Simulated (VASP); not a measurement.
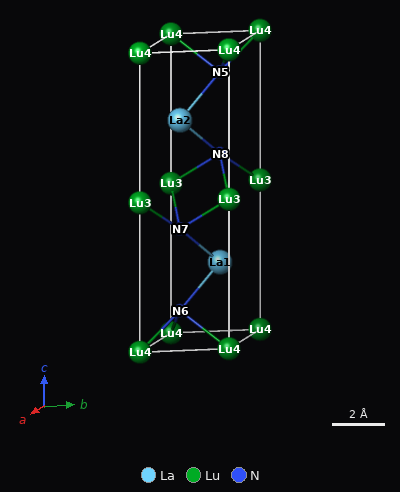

Figure 1. The structure as given in the input (ball-and-stick view of the cell of the calculation, seen slightly off an axis; atoms are numbered from 1 in the order of the input). An atom can appear more than once, as a periodic image.

## Run report: LaLuN2, density-of-states run (part 1 of 2)

The run: density-of-states run of LaLuN2 (8 atoms in the cell). Method and program: Kohn-Sham DFT of a periodic cell, PBE, VASP PAW PBE potentials, recommended, no spin polarisation (VASP 6.6.1).

The structure was built on a prototype by a generator; it need not be a known phase. The run did not end well.

INCAR
```
PREC = Accurate
ENCUT = 520
EDIFF = 1E-7
ISMEAR = 0
SIGMA = 0.1
LREAL = F
LASPH = T
NELM = 80
ALGO = Fast
ISIF = 2
LWAVE = F
LCHARG = T
LMAXMIX = 6
GGA = PE
KPAR = 4
```

KPOINTS
```
regular mesh
0
Gamma
  10 10 4
```

POSCAR
```
LaLuN2
1.0
    3.4887320000      0.0000000000      0.0000000000
   -1.7443660000      3.0213300000      0.0000000000
    0.0000000000      0.0000000000     11.8492500000
La Lu N
2 2 4
Direct
    0.3333330000      0.6666670000      0.2500000000
    0.6666670000      0.3333330000      0.7500000000
    0.0000000000      0.0000000000      0.5000000000
    0.0000000000      0.0000000000      0.0000000000
    0.3333330000      0.6666670000      0.8865930000
    0.6666670000      0.3333330000      0.1134070000
    0.6666670000      0.3333330000      0.3865930000
    0.3333330000      0.6666670000      0.6134070000
```

Run as:
```bash
cat potpaw_PBE.64/La/POTCAR potpaw_PBE.64/Lu/POTCAR potpaw_PBE.64/N/POTCAR > POTCAR
mpirun -np 4 vasp_std > vasp.out
```

OSZICAR
```
N       E                     dE             d eps       ncg     rms          rms(c)
DAV:   1     0.102920068920E+04    0.10292E+04   -0.31970E+04  6328   0.456E+03
DAV:   2     0.237334850965E+03   -0.79187E+03   -0.72749E+03  6044   0.750E+02
DAV:   3    -0.141479361093E+02   -0.25148E+03   -0.24168E+03  6628   0.320E+02
DAV:   4    -0.680154932955E+02   -0.53868E+02   -0.51613E+02  7622   0.117E+02
DAV:   5    -0.732378356796E+02   -0.52223E+01   -0.51559E+01  8488   0.395E+01    0.203E+01
RMM:   6    -0.625287638777E+02    0.10709E+02   -0.63752E+01  8874   0.354E+01    0.955E+00
RMM:   7    -0.633671020585E+02   -0.83834E+00   -0.13784E+01  9049   0.160E+01    0.538E+00
RMM:   8    -0.634746669267E+02   -0.10756E+00   -0.37830E+00  9130   0.101E+01    0.163E+00
RMM:   9    -0.636300351363E+02   -0.15537E+00   -0.18734E+00  9237   0.577E+00    0.519E-01
RMM:  10    -0.637244039522E+02   -0.94369E-01   -0.11593E+00  9238   0.444E+00    0.544E-01
[... 60 further cycles ...]
RMM:  71    -0.638715005808E+02    0.52208E-02    0.16264E-02  9057   0.147E+00    0.238E-01
RMM:  72    -0.638645549885E+02    0.69456E-02    0.32668E-02  8642   0.150E+00    0.241E-01
RMM:  73    -0.638588414227E+02    0.57136E-02    0.17611E-02  8600   0.152E+00    0.238E-01
RMM:  74    -0.638509992693E+02    0.78422E-02    0.37194E-02  8535   0.156E+00    0.242E-01
RMM:  75    -0.638446717940E+02    0.63275E-02    0.18763E-02  8480   0.158E+00    0.240E-01
RMM:  76    -0.638357742518E+02    0.88975E-02    0.42060E-02  9046   0.164E+00    0.232E-01
RMM:  77    -0.638286936881E+02    0.70806E-02    0.20320E-02  8928   0.167E+00    0.227E-01
RMM:  78    -0.638186446057E+02    0.10049E-01    0.47880E-02  8518   0.172E+00    0.233E-01
RMM:  79    -0.638107375317E+02    0.79071E-02    0.21917E-02  8401   0.175E+00    0.232E-01
RMM:  80    -0.637993285713E+02    0.11409E-01    0.54322E-02  8381   0.180E+00
   1 F= -.63799329E+02 E0= -.63799320E+02  d E =-.170136E-04
```

Parts of OUTCAR
```
PREC = Accurate
   ENCUT = 520
   EDIFF = 1E-7
   ISMEAR = 0
   LREAL = F
   LASPH = T
   NELM = 80
   ISIF = 2
   GGA = PE

 ion  position               nearest neighbor table
   1  0.333  0.667  0.250-   6 2.58   7 2.58   6 2.58   7 2.58   6 2.58   7 2.58   3 3.58   4 3.58
                             3 3.58   4 3.58   3 3.58   4 3.58
   2  0.667  0.333  0.750-   5 2.58   8 2.58   5 2.58   8 2.58   5 2.58   8 2.58   3 3.58   4 3.58
                             3 3.58   4 3.58   3 3.58   4 3.58
   3  0.000  0.000  0.500-   7 2.42   8 2.42   8 2.42   7 2.42   7 2.42   8 2.42   1 3.58   2 3.58
                             1 3.58   2 3.58   1 3.58   2 3.58
   4  0.000  0.000  0.000-   5 2.42   6 2.42   5 2.42   6 2.42   6 2.42   5 2.42   1 3.58   2 3.58
                             1 3.58   2 3.58   1 3.58   2 3.58
   5  0.333  0.667  0.887-   4 2.42   4 2.42   4 2.42   2 2.58   2 2.58   2 2.58
   6  0.667  0.333  0.113-   4 2.42   4 2.42   4 2.42   1 2.58   1 2.58   1 2.58
   7  0.667  0.333  0.387-   3 2.42   3 2.42   3 2.42   1 2.58   1 2.58   1 2.58
   8  0.333  0.667  0.613-   3 2.42   3 2.42   3 2.42   2 2.58   2 2.58   2 2.58

  LATTYP: Found a hexagonal cell.
 ALAT       =     3.4887320000
 C/A-ratio  =     3.3964345785

  Lattice vectors:

 A1 = (   3.4887320000,   0.0000000000,   0.0000000000)
 A2 = (  -1.7443660000,   3.0213300000,   0.0000000000)
 A3 = (   0.0000000000,   0.0000000000,  11.8492500000)

Analysis of symmetry for initial positions (statically):
=====================================================================
 Subroutine PRICEL returns:
 Original cell was already a primitive cell.

 Routine SETGRP: Setting up the symmetry group for a
 hexagonal supercell.

 Subroutine GETGRP returns: Found 24 space group operations
 (whereof 12 operations were pure point group operations)
 out of a pool of 24 trial point group operations.

The static configuration has the point symmetry D_3d.
 The point group associated with its full space group is D_6h.

Analysis of symmetry for dynamics (positions and initial velocities):
=====================================================================
 Subroutine PRICEL returns:
 Original cell was already a primitive cell.

 Routine SETGRP: Setting up the symmetry group for a
 hexagonal supercell.

 Subroutine GETGRP returns: Found 24 space group operations
 (whereof 12 operations were pure point group operations)
 out of a pool of 24 trial point group operations.

The dynamic configuration has the point symmetry D_3d.
 The point group associated with its full space group is D_6h.

 Subroutine INISYM returns: Found 24 space group operations
 (whereof 12 operations are pure point group operations),
 and found     1 'primitive' translations

----------------------------------------------------------------------------------------

                                     Primitive cell

  volume of cell :     124.8983

  direct lattice vectors                    reciprocal lattice vectors
     3.488732000  0.000000000  0.000000000     0.286637093  0.165490033  0.000000000
    -1.744366000  3.021330000  0.000000000     0.000000000  0.330980065  0.000000000
     0.000000000  0.000000000 11.849250000     0.000000000  0.000000000  0.084393527

  length of vectors
     3.488732000  3.488731533 11.849250000     0.330980021  0.330980065  0.084393527

  position of ions in fractional coordinates (direct lattice)
     0.333333000  0.666667000  0.250000000
     0.666667000  0.333333000  0.750000000
     0.000000000  0.000000000  0.500000000
     0.000000000  0.000000000  0.000000000
     0.333333000  0.666667000  0.886593000
     0.666667000  0.333333000  0.113407000
     0.666667000  0.333333000  0.386593000
     0.333333000  0.666667000  0.613407000

  ion indices of the primitive-cell ions
   primitive index   ion index
                 1           1
                 2           2
                 3           3
                 4           4
                 5           5
                 6           6
                 7           7
                 8           8

----------------------------------------------------------------------------------------

 KPOINTS: regular mesh

Automatic generation of k-mesh.
 Grid dimensions read from file:
 generate k-points for:   10   10    4

 Generating k-lattice:

  Cartesian coordinates                     Fractional coordinates (reciprocal lattice)
     0.028663709  0.016549003  0.000000000     0.100000000  0.000000000  0.000000000
     0.000000000  0.033098007  0.000000000     0.000000000  0.100000000  0.000000000
     0.000000000  0.000000000  0.021098382     0.000000000  0.000000000  0.250000000

  Length of vectors
     0.033098002  0.033098007  0.021098382

  Shift w.r.t. Gamma in fractional coordinates (k-lattice)
     0.000000000  0.000000000  0.000000000

 Subroutine IBZKPT returns following result:
 ===========================================

 Found     42 irreducible k-points:

 Following reciprocal coordinates:
            Coordinates               Weight
  0.000000  0.000000  0.000000      1.000000
  0.100000  0.000000  0.000000      6.000000
  0.200000  0.000000  0.000000      6.000000
  0.300000  0.000000  0.000000      6.000000
  0.400000  0.000000  0.000000      6.000000
  0.500000 -0.000000  0.000000      3.000000
  0.100000  0.100000  0.000000      6.000000
  0.200000  0.100000  0.000000     12.000000
  0.300000  0.100000  0.000000     12.000000
  0.400000  0.100000  0.000000     12.000000
  0.200000  0.200000  0.000000      6.000000
  0.300000  0.200000  0.000000     12.000000
  0.400000  0.200000  0.000000      6.000000
  0.300000  0.300000  0.000000      6.000000
  0.000000  0.000000  0.250000      2.000000
  0.100000  0.000000  0.250000     12.000000
  0.200000  0.000000  0.250000     12.000000
  0.300000  0.000000  0.250000     12.000000
  0.400000  0.000000  0.250000     12.000000
  0.500000 -0.000000  0.250000      6.000000
  0.100000  0.100000  0.250000     12.000000
  0.200000  0.100000  0.250000     24.000000
  0.300000  0.100000  0.250000     24.000000
  0.400000  0.100000  0.250000     24.000000
 [... further k-points ...]
   k-points           NKPTS =     42   k-points in BZ     NKDIM =     42   number of bands    NBANDS=     55
   number of dos      NEDOS =    301   number of ions     NIONS =      8
   total plane-waves  NPLWV =  70560
   dimension x,y,z NGX =    28 NGY =   28 NGZ =   90
   dimension x,y,z NGXF=    56 NGYF=   56 NGZF=  180
   ions per type =               2   2   4
   NGX,Y,Z   is equivalent  to a cutoff of  13.34, 13.34, 12.63 a.u.
   NGXF,Y,Z  is equivalent  to a cutoff of  26.69, 26.69, 25.25 a.u.
 SYSTEM =  unknown system
   PREC   = accura    normal or accurate (medium, high low for compatibility)
   ISTART =      0    job   : 0-new  1-cont  2-samecut
   ICHARG =      2    charge: 1-file 2-atom 10-const
   ISPIN  =      1    spin polarized calculation?
   LNONCOLLINEAR =      F non collinear calculations
   LSORBIT =      F    spin-orbit coupling
   LASPH  =      T    aspherical Exc in radial PAW
   ENCUT  =  520.0 eV  38.22 Ry    6.18 a.u.   6.49  6.49 22.03*2*pi/ulx,y,z
   NELM   =     80;   NELMIN=  2; NELMDL= -5     # of ELM steps
   EDIFF  = 0.1E-06   stopping-criterion for ELM
   LREAL  =      F    real-space projection
   EDIFFG = 0.1E-05   stopping-criterion for IOM
   NSW    =      0    number of steps for IOM
   IBRION =     -1    ionic relax: 0-MD 1-quasi-New 2-CG
   NFREE  =      0    steps in history (QN), initial steepest desc. (CG)
   ISIF   =      2    stress and relaxation
   ISYM   =      2    0-nonsym 1-usesym 2-fastsym
   POTIM  = 0.5000    time-step for ionic-motion
   TEBEG  =    0.0;   TEEND  =   0.0 temperature during run
   PSTRESS=    0.0 pullay stress
   NELECT =      92.0000    total number of electrons
   NUPDOWN=      -1.0000    fix difference up-down
   EMIN   =  10.00;   EMAX   =-10.00  energy-range for DOS
   EFERMI =   0.00;   METHOD = LEGACY
   ISMEAR =     0;   SIGMA  =   0.10  broadening in eV -4-tet -1-fermi 0-gaus
   EFERMI_NEDOS =   21; number of points for ismear=-14 and -15
   IALGO  =     68    algorithm
   IMIX   =      4    mixing-type and parameters
     AMIX     =   0.40;   BMIX     =  1.00
     AMIX_MAG =   1.60;   BMIX_MAG =  1.00
  volume/ion in A,a.u.               =      15.61       105.36
  Fermi-wavevector in a.u.,A,eV,Ry     =   1.478491  2.793942 29.741443  2.185934
  Thomas-Fermi vector in A             =   2.592765
   LORBIT       =      0    0 simple, 1 ext, 2 COOP (PROOUT), +10 PAW based schemes
   GGA     = PE    functional components
   LHFCALC =     F    Hartree Fock is set to
   AEXX    =    0.0000 exact exchange contribution
   IVDW    =     0    specifies the selected vdW correction
   LEPSILON=     F    determine dielectric tensor
   LRPA    =     F    only Hartree local field effects (RPA)
 non-spin polarized calculation
 RMM-DIIS sequential band-by-band and
 Gauss-broadening in eV      SIGMA  =   0.10
  energy-cutoff  :      520.00
  volume of cell :      124.90
 maximum number of plane-waves:      3404
 NGX is ok and might be reduce to    28
   NGX = 13   NGY = 13   NGZ = 45

 number of electron      91.9999982 magnetization

 Free energy of the ion-electron system (eV)
  ---------------------------------------------------
  ext. energy  EPLUGINS =         0.00000000
  ---------------------------------------------------
  free energy    TOTEN  =       -63.79932857 eV

  energy without entropy =      -63.79931156  energy(sigma->0) =      -63.79932006

 E-fermi :   6.6884     XC(G=0): -11.5747     alpha+bet :-15.8713

 val. band max:        6.5187200042   @ k =   0.0000   0.0000   0.0000
 cond. band min:       6.8856762382   @ k =   0.5000  -0.0000   0.0000
 fundamental gap:      0.3669562340
 Fermi energy:         6.6883819900

 k-point     1 :       0.0000    0.0000    0.0000
  band No.  band energies     occupation
      1     -48.1209      2.00000
      2     -48.1209      2.00000
      3     -24.9915      2.00000
      4     -24.9875      2.00000
      5     -18.9911      2.00000
      6     -18.9665      2.00000
      7     -18.6476      2.00000
      8     -18.6476      2.00000
      9     -18.6475      2.00000
     10     -18.6475      2.00000
     11      -9.8447      2.00000
     12      -9.5956      2.00000
     13      -7.8378      2.00000
     14      -7.8372      2.00000
     15      -7.8362      2.00000
     16      -7.8296      2.00000
     17      -6.5293      2.00000
     18      -5.5847      2.00000
     19      -4.7199      2.00000
     20      -4.0095      2.00000
     21       2.3787      2.00000
     22       2.9438      2.00000
     23       3.0532      2.00000
     24       3.0533      2.00000
     25       3.0537      2.00000
     26       3.0537      2.00000
     27       3.1130      2.00000
     28       3.1246      2.00000
     29       3.1310      2.00000
     30       3.1853      2.00000
     31       3.1853      2.00000
     32       3.1862      2.00000
     33       3.1862      2.00000
     34       3.2475      2.00000
     35       3.2475      2.00000
     36       3.7081      2.00000
     37       4.3410      2.00000
     38       4.3411      2.00000
     39       4.4540      2.00000
     40       4.4540      2.00000
     41       4.5238      2.00000
     42       5.5565      2.00000
     43       5.5565      2.00000
     44       5.8121      2.00000
     45       5.8121      2.00000
     46       6.5187      1.98358
     47       8.0328      0.00000
     48       8.3707      0.00000
     49       8.7774      0.00000
```

The VASP run behind this (8 atoms in its input) lasted 6.3 min of wall time on 4 MPI ranks of Intel Xeon 6975P-C (Granite Rapids). The host was shared, so the time is rough.
